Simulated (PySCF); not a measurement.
C$_{7}$H$_{11}$FO$_{2}$S

```xyz
22

C     3.8083    0.0429    0.7429
C     3.0078    0.6038   -0.1337
S     1.5239   -0.2672   -0.6547
O     1.5495   -1.6030   -0.1314
O     1.3626   -0.1009   -2.0749
C     0.1416    0.6728    0.1656
F     0.6813    1.1972    1.3122
C    -0.9942   -0.2733    0.4435
C    -1.6025   -0.8716   -0.8379
C    -2.9279   -0.1463   -0.5487
C    -2.3496    0.3852    0.7720
H     3.5602   -0.9308    1.1330
H     4.7155    0.5080    1.0928
H     3.1433    1.5589   -0.6077
H    -0.1209    1.5041   -0.4926
H    -0.6473   -1.0094    1.1697
H    -1.6690   -1.9557   -0.8169
H    -1.0948   -0.5736   -1.7518
H    -3.7887   -0.8006   -0.4353
H    -3.1735    0.6300   -1.2696
H    -2.3135    1.4692    0.8592
H    -2.8225   -0.0203    1.6627
```

Geometry: GFN2-xTB.

Level of theory: PBE0/pcSseg-1, SCF density, gas phase, non-relativistic in PySCF.

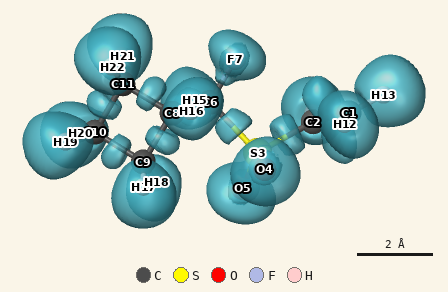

Figure 1. Isosurface of the electron localisation function at 0.75 (cyan), seen at a tilt. Only the valence region is drawn (cores and ρ < 0.01 e/Å³ removed).

> What do the ELF domains correspond to?

The ELF exceeds this value in six regions between bonded C–C atoms (shared pairs), two regions between bonded C–S atoms (shared pairs), eleven regions around hydrogen nuclei, one region on F in which the atom's valence shell and bonds are merged and two regions on O in which the atom's valence shell and bonds are merged.


C–C (1.31 Å): the ELF peaks at about 0.90 between the atoms; a multiple bond. C–F (1.37 Å): the ELF peaks at about 0.85 between the atoms (a shared but strongly polarised pair).

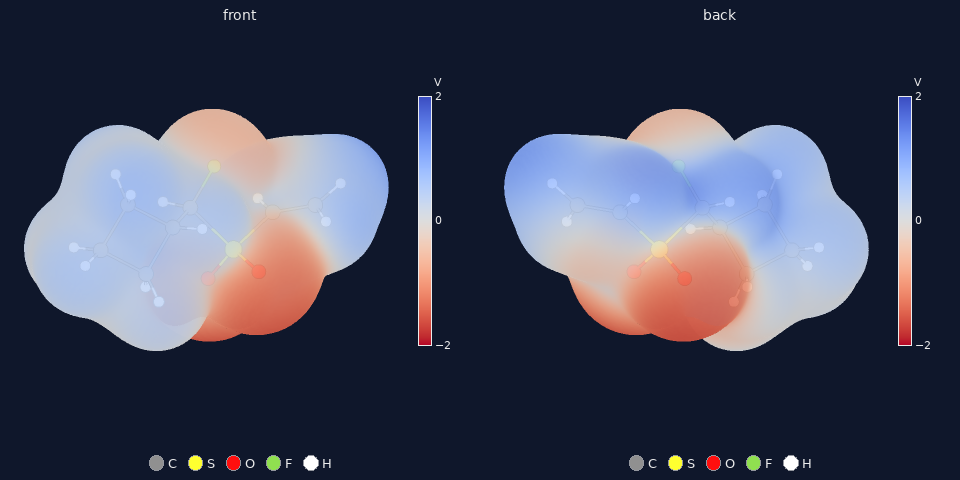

Figure 2. The molecular electrostatic potential painted on the density surface at 0.001 e/bohr³, seen from the front and from behind; red is negative and blue positive.

> Where is the surface potential most negative and most positive?

The most negative region (about −1.6 V, or −37 kcal/mol for a unit charge) lies over O5, the most positive (about +1.1 V, or +25 kcal/mol for a unit charge) over the C, H and S atoms. O5 is a likely acceptor of a hydrogen bond.

> How polar is the molecule by this calculation?

Its dipole moment is 2.94 D.

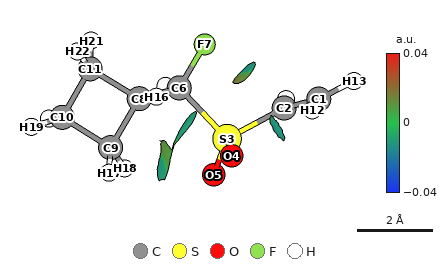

Figure 3. Non-covalent interaction (NCI) plot: the surface where the reduced density gradient is 0.5, for densities under 0.05 a.u., coloured by sign(λ₂)ρ; seen at an oblique angle.

> Which non-covalent interactions does the plot reveal?

- Between C8 and H16 on one side and O4 and S3 on the other: a weak contact, attractive (blue-green) on one side and crowded (olive to red) on the other
- Between C2 and S3 on one side and F7 and C6 on the other: a weak contact, attractive (blue-green) on one side and crowded (olive to red) on the other
- Between H12 and C1 on one side and O4 and S3 on the other: a weak contact, attractive (blue-green) on one side and crowded (olive to red) on the other
- Near H18, O5 and C9: mostly steric crowding (olive to red)

The PBE0/pcSseg-1 NMR shielding run behind this (22 atoms in its input) took 2.1 min on one thread of Arm Neoverse N1, with a peak memory of 1.2 GiB. The host was shared with other jobs.
